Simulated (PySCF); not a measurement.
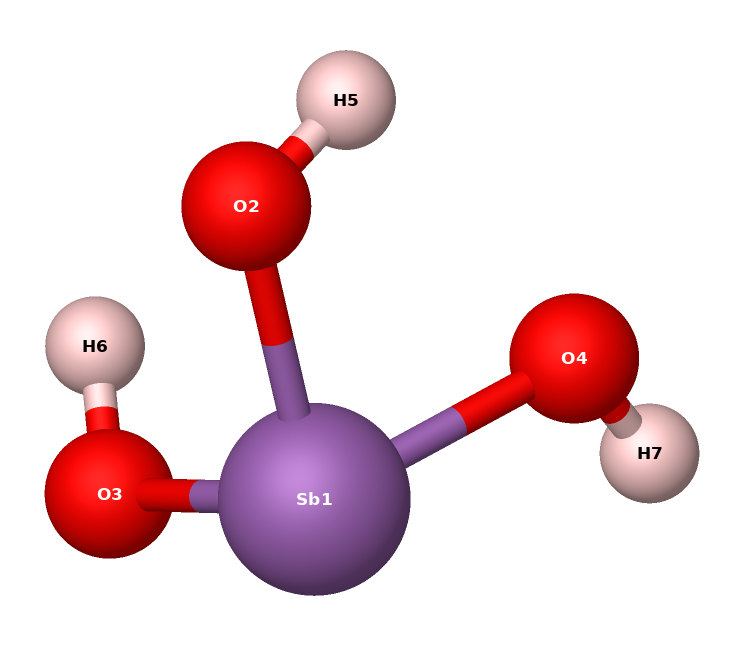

Every bond is drawn as one stick. Computed geometry: PBE0/def2-SVP with core potentials optimisation. Computed with PBE0/def2-SVP, core potentials on Sb (PySCF 2.14.0).

List the Mayer bond orders of Sb1–O2, Sb1–O3, Sb1–O4, O2–H5, O3–H6, O4–H7.

| bond | Mayer order | length (Å) |
| --- | --- | --- |
| Sb1–O2 | 0.97 | 1.972 |
| Sb1–O3 | 0.97 | 1.978 |
| Sb1–O4 | 0.92 | 1.992 |
| O2–H5 | 0.95 | 0.969 |
| O3–H6 | 0.96 | 0.967 |
| O4–H7 | 0.96 | 0.965 |

The PySCF run behind this (7 atoms in its input) took 71 s on 4 threads (processor not recorded).
